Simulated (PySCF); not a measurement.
C5H7O2S (doublet)

Input

```
{"job": {"kind": "epr", "basis": "pcH-1"}, "charge": 0, "multiplicity": 2}
C      2.518610    -1.303190    -0.020579
C      1.334293    -0.729955     0.233961
C      0.132554    -1.109193    -0.434435
C     -1.102118    -0.556359    -0.236461
C     -1.405125     0.485209     0.671031
S     -0.893562     2.293760    -0.289181
O     -1.496259     2.175706    -1.600731
O     -1.492955     3.271312     0.597478
H      3.417468    -1.001239     0.487378
H      2.616317    -2.090416    -0.749615
H      1.278298     0.061225     0.968389
H      0.226319    -1.900521    -1.165652
H     -1.905718    -0.888640    -0.879278
H     -2.451554     0.688819     0.851345
H     -0.780982     0.611470     1.544438
```

Run with:

```sh
OMP_NUM_THREADS=1 python probes_run.py task.json out
```

Geometry: GFN2-xTB.

The calculation used PySCF 2.14.0, density-fitted response routines, UKS B3LYP, pcH-1 on C H O S, non-relativistic, mean-field spin-orbit, GIAO.

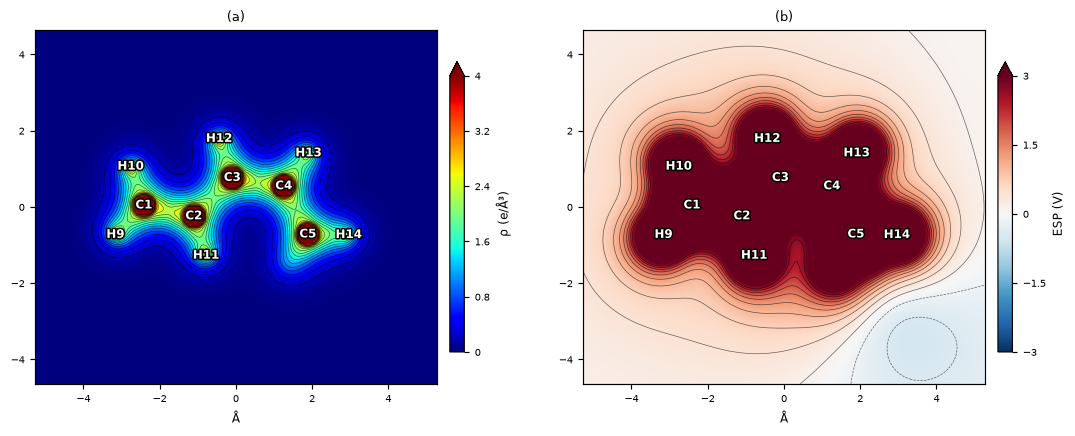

Figure 1. (a) total electron density; (b) electrostatic potential on the plane of atoms C1, C2 and H11.

### What does the map show?

Atoms in the plane: C and H. C–C (1.34 Å): the density is about 2.3 e/Å³ at the midpoint. C–H (1.08 Å): the density is about 2.1 e/Å³ at the midpoint. C–C (1.41 Å): ρ at the midpoint is about 2 e/Å³. In this plane, outside the dense part of the molecule, the potential is most negative (−0.5 V) near O8, which lies off the plane.

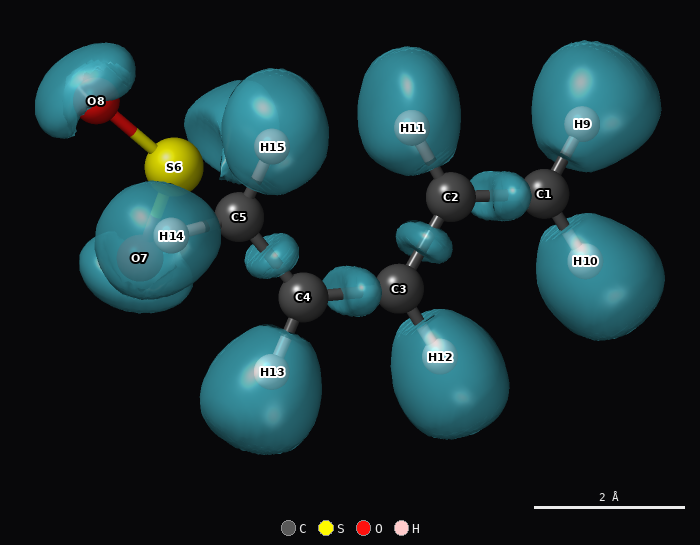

Figure 2. Isosurface of the ELF at 0.85 (cyan), seen at a tilt. Core shells and regions of very low density are left out.

### Describe the localisation domains.

At this value the surface marks out four regions between bonded C–C atoms (shared pairs), seven regions around hydrogen nuclei, two lobes on O, pointing away from the bonds (non-bonding electrons, which may merge into one lobe) and one lobe on S, pointing away from the bonds (non-bonding electrons, which may merge into one lobe). Profiles from the grid: C–C (1.34 Å): the ELF peaks at about 0.95 between the atoms (a multiple bond). S–O (1.45 Å): the ELF peaks at about 0.80 between the atoms, as expected for a polar covalent bond.

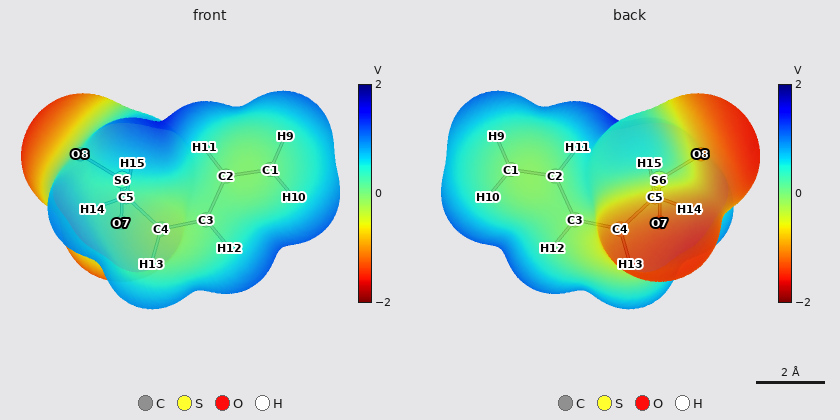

Figure 3. The electrostatic potential painted on the density surface at 0.001 e/bohr³, seen from the front and from behind; red is negative and blue positive.

### Which sites attract a positive test charge, and which a negative one?

A positive charge is drawn to the negative regions and a negative charge to the positive ones. The most negative region (about −1.6 V) lies over O7 and O8, the most positive (about +1.3 V) over H11 and H15.

Time and hardware: the PySCF run behind this (15 atoms in its input) took 96 s (wall time) on one thread of Arm Neoverse V2, with a peak memory of 0.97 GiB. The host was shared with other jobs, which can slow a run.
